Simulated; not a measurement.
**Run report: Zr$_{2}$O, single-point calculation**

The run: single-point calculation of Zr$_{2}$O (Fd-3m, 6 atoms in the cell). Method and program: DFT PBE, scalar-relativistic, plane waves, PAW, no spin polarisation.

The structure was made by swapping elements on the sites of another compound; it need not be a known phase. It belongs to a series of runs on one base structure; here: cubic Laves (C15) type (Fd-3m, No. 227).

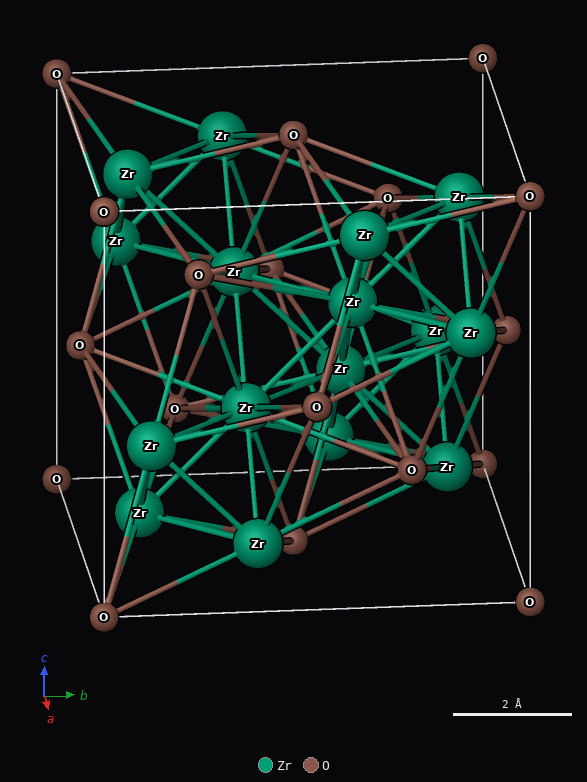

*The structure (ball-and-stick view of the cell 4 times as large as that of the calculation, set on its symmetry axes, seen at an oblique angle).*

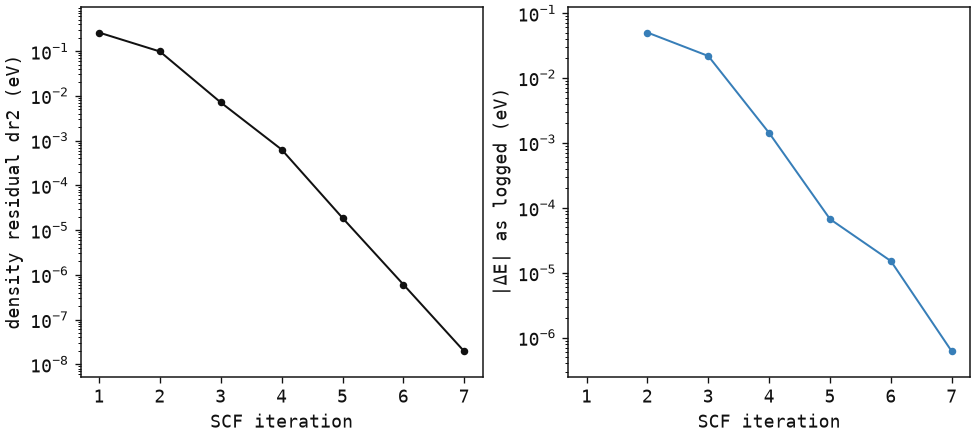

*Convergence of the self-consistent field: density residual dr2 and size of the energy change against the SCF iteration.*

The residual falls at every step.

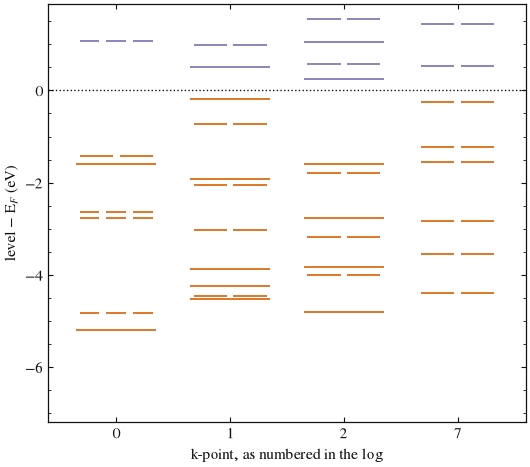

*Kohn–Sham levels near the Fermi level (dotted) at the few k-points that the log prints; levels within 0.02 eV of each other stand side by side.*

The system is metallic on the full mesh.

These pictures come from the run below.

Input
```yaml
crystal:
  lattice:
    - [0.0, 3.6426096365, 3.6426096365]
    - [3.6426096365, 0.0, 3.6426096365]
    - [3.6426096365, 3.6426096365, 0.0]
  atoms:
    - { symbol: Zr, position: [0.625, 0.625, 0.625] }
    - { symbol: Zr, position: [0.125, 0.625, 0.625] }
    - { symbol: Zr, position: [0.625, 0.625, 0.125] }
    - { symbol: Zr, position: [0.625, 0.125, 0.625] }
    - { symbol: O, position: [0.0, 0.0, 0.0] }
    - { symbol: O, position: [0.25, 0.25, 0.25] }
basis:
  ecutwfc: 420
kpoints:
  mp_grid: { grid: [4, 4, 4] }
hamiltonian:
  xc: pbe
scf:
  occupations: { method: gaussian, width: 0.1 }
  lower_state_search: "off"
output:
  forces: true
  stress: true
  eigenvalues: true
```

Launched with:
```bash
dft run input.yaml --threads 1 --pin off --max-ram 2560MiB --backend cpu --events-out ev --progress --plain --runs-dir out
```

The program's output
```
Engine: dft, aarch64-unknown-linux-gnu
Pseudopotentials: kind: paw
Pseudopotential: Zr, paw, valence charge 12, recommended cutoff 420 eV (normal), Zr.paw
Pseudopotential: O, paw, valence charge 6, recommended cutoff 420 eV (normal), O.paw
Functional definition: PBE
  parameter kappa = 0.804
  parameter beta = 0.06672455060314922
  exchange = pbe_x(kappa = kappa, mu = beta*pi^2/3)
  correlation = pbe_c(beta = beta)
Crystal: 6 atoms, lattice volume = 96.665 Å³
Basis set: ecut = 420 eV, 1917 PW (Γ), exchange–correlation on 72×72×72 points (8 copies of the dense FFT grid, shifted against one another)
Bands: 36, of which v1, the nominal top of the filled ones, is band 30 counted from 1 (29 counted from 0)
Symmetry: 48 space group operations
Space group: Fd-3m (ITA 227), of the structure as read, at distance tolerance 4.6e-5 Å
k-points: 8 of 64
Non-local potential: Zr, projectors of the file, l = 0: 3, l = 1: 2, l = 2: 2, l = 3: 2
Non-local potential: O, projectors of the file, l = 0: 2, l = 1: 2, l = 2: 1
PAW form: soft (Blöchl's): semilocal exchange-correlation on the pseudo side does not see the compensation charge
PAW one-centre angular grid: Zr, 590 points (default); XC on 64 Gauss nodes
PAW one-centre angular grid: O, 110 points (default); XC on 64 Gauss nodes
Initial density: superposition of atomic densities (neutral atoms: chi_scale 0, normalization atom), corrected by the library's trained network
Initial wavefunctions: pseudopotential atomic-orbital guess
Functional: x = pbe(κ = 0.804, μ = 0.2195149727645171), c = pbe(β = 0.06672455060314922)
SCF iter   1: F=—  HF=-17859.670431 eV  |F-HF|=—  |Δ(HF+E_count)|=         —  Δρ=1.58e-2  dr2=2.60e-1  ethr=1.77e-3  ⟨swp⟩=4.8  Hψ=1122  notcnv=0
preconditioner: auto → Kerker (q_TF=auto, 2.520 Å⁻¹)  [metal: Δε(μ)=0.067 eV  Ē_g=6.116 eV  σ=0.100 eV  W_gap=0.36  n_scr=26 (ndim 8)  ℏωp=20.0 eV  f_vac=0.000  D(μ)=6.73/eV (n_scr^D=64)]
SCF iter   2: F=—  HF=-17859.620326 eV  |F-HF|=—  |Δ(HF+E_count)|=   5.01e-2  Δρ=8.48e-3  dr2=9.81e-2  ethr=4.33e-4  ⟨swp⟩=1.4  Hψ=355  notcnv=0
SCF iter   3: F=—  HF=-17859.598482 eV  |F-HF|=—  |Δ(HF+E_count)|=   2.18e-2  Δρ=1.86e-3  dr2=7.12e-3  ethr=1.63e-4  ⟨swp⟩=2.4  Hψ=423  notcnv=0
SCF iter   4: F=—  HF=-17859.597060 eV  |F-HF|=—  |Δ(HF+E_count)|=   1.42e-3  Δρ=5.94e-4  dr2=6.31e-4  ethr=1.19e-5  ⟨swp⟩=2.5  Hψ=451  notcnv=0  defer=1
SCF iter   5: F=—  HF=-17859.596993 eV  |F-HF|=—  |Δ(HF+E_count)|=   6.69e-5  Δρ=1.27e-4  dr2=1.87e-5  ethr=1.05e-6  ⟨swp⟩=2.2  Hψ=386  notcnv=0  defer=3
SCF iter   6: F=—  HF=-17859.597009 eV  |F-HF|=—  |Δ(HF+E_count)|=   1.51e-5  Δρ=2.79e-5  dr2=6.07e-7  ethr=3.11e-8  ⟨swp⟩=2.0  Hψ=384  notcnv=0  defer=9
SCF iter   7: F=-17859.597009 eV  HF=-17859.597009 eV  |F-HF|=1.88e-8  |Δ(HF+E_count)|=   6.13e-7  Δρ=5.26e-6  dr2=1.94e-8  ethr=1.67e-10  ⟨swp⟩=8.5  Hψ=1213  notcnv=0
SCF 1 converged in 7 iterations: F = -17859.597009 eV  dr2 = 1.94e-8
  greatest PAW one-centre occupation: 0.996 electrons in one spin orbital (limit 2), on the Zr atom at site 3 (counted from 0), in its partial waves of l = 0
SCF converged after 7 iterations
Free energy (F): -17859.597009 eV
Harris-Foulkes:  -17859.597009 eV  (|F-HF|=1.88e-8)
Internal energy: -17859.563826 eV  (E = F + TS)
E sigma→0 (E₀):  -17859.580417 eV
Entropy (-TS):   -0.033184 eV (-5.531 meV/atom)
Fermi energy:    14.473471 eV
--- Per-component energies (eV) ---
  E_band       = -285.434002
  E_kinetic    = 1711.857863
  E_local      = -3188.422429  (includes V_loc(G=0)·N_el)
  E_nonlocal   = 432.515912
  E_hartree    = 1058.841726
  E_xc         = -801.245725
  E_vxc        = -962.047104  (∫ρ·V_xc dr)
  E_paw        = -12135.728413  (= ΣΔE_a)
  E_vpaw       = -397.023959  (= ΣTr[D̂ρ^β])
  E_aug_tail   = 0.004588  (compensation charges beyond the density's cutoff)
  E_ewald      = -4937.387347
  E_smearing   = -0.033184  (= −TS)
  E_closure    = 0.000000  (closes the sum)
  Σ components = -17859.597009   (vs F -17859.597009, Δ=0.00e0)
--- Forces (eV/Å), atoms counted from 1 ---
  atom   1  Zr     0.00000000    -0.00000000    -0.00000000
  atom   2  Zr     0.00000000    -0.00000000     0.00000000
  atom   3  Zr     0.00000000     0.00000000    -0.00000000
  atom   4  Zr     0.00000000    -0.00000000     0.00000000
  atom   5  O     -0.00000000     0.00000000    -0.00000000
  atom   6  O     -0.00000000     0.00000000    -0.00000000
  max |Σ_I F_I| component: 2.31e-17 eV/Å
--- Stress (GPa, compression-positive) ---
       17.611087       0.000000       0.000000
        0.000000      17.611087       0.000000
       -0.000000      -0.000000      17.611087
  P = ⅓ Tr σ = 17.6111 GPa (176.111 kbar)
--- Band table (eV; the first three rows and the last of 8) ---
  k-point 0: bands = ["-34.5090", "-33.5215", "-33.5215", "-33.5215", "-15.1450", "-13.2573", "-13.2573", "-13.2573", "-12.6130", "-12.6130", "-10.9393", "-10.9393", "-10.9393", "-10.3653", "-10.3653", "-10.3653", "-3.2092", "-2.6855", "9.2895", "9.6588", "9.6588", "9.6588", "11.6990", "11.6990", "11.6990", "11.8289", "11.8289", "11.8289", "12.8803", "13.0618", "13.0618", "15.5485", "15.5485", "15.5485", "19.4009", "19.4009"]
  k-point 1: bands = ["-34.4142", "-33.6362", "-33.5226", "-33.5226", "-14.7949", "-13.1296", "-13.1011", "-13.1011", "-12.5016", "-12.5016", "-11.2261", "-11.2261", "-11.0412", "-10.9385", "-10.4297", "-10.4297", "-3.1161", "-2.7493", "9.9463", "10.0142", "10.0142", "10.2313", "10.5931", "11.4579", "11.4579", "12.4124", "12.4124", "12.5466", "13.7405", "13.7405", "14.2887", "14.9846", "15.4578", "15.4578", "17.8521", "17.9677"]
  k-point 2: bands = ["-34.2791", "-33.7910", "-33.5236", "-33.5236", "-14.4048", "-12.9761", "-12.9761", "-12.4437", "-12.3049", "-12.0326", "-12.0326", "-11.8686", "-11.8686", "-10.9378", "-10.4631", "-10.4631", "-2.9976", "-2.8368", "9.6803", "10.4759", "10.4759", "10.6464", "11.2998", "11.2998", "11.7029", "12.6839", "12.6839", "12.8689", "14.7209", "15.0398", "15.0398", "15.5326", "16.0264", "16.0264", "16.9098", "16.9098"]
  k-point 7: bands = ["-34.0401", "-34.0401", "-33.5257", "-33.5257", "-13.5299", "-13.5299", "-12.7068", "-12.7068", "-12.0993", "-12.0993", "-12.0441", "-12.0441", "-11.3299", "-11.3299", "-10.7969", "-10.7969", "-2.9054", "-2.9054", "10.0864", "10.0864", "10.9368", "10.9368", "11.6479", "11.6479", "12.9200", "12.9200", "13.2537", "13.2537", "14.2191", "14.2191", "15.0071", "15.0071", "15.9201", "15.9201", "16.3944", "16.3944"]
```

Key numbers

- outcome: converged
- space group (tolerance 0.01 Å): Fd-3m (227)
- electrons treated: 60
- free energy: −17859.5970 eV
- Fermi energy: 14.473 eV
- gap on the k-point mesh: none (metallic)
- pressure: 17.61 GPa
- largest force (length of the vector): under 0.001 eV/Å
- hardware: 1 thread of Arm Neoverse V1, 24 GiB of memory available, shared host
- wall time: 2 s
- peak memory: 0.34 GiB

The cell is under a pressure of 17.6 GPa at this level, so it is not at its equilibrium volume.
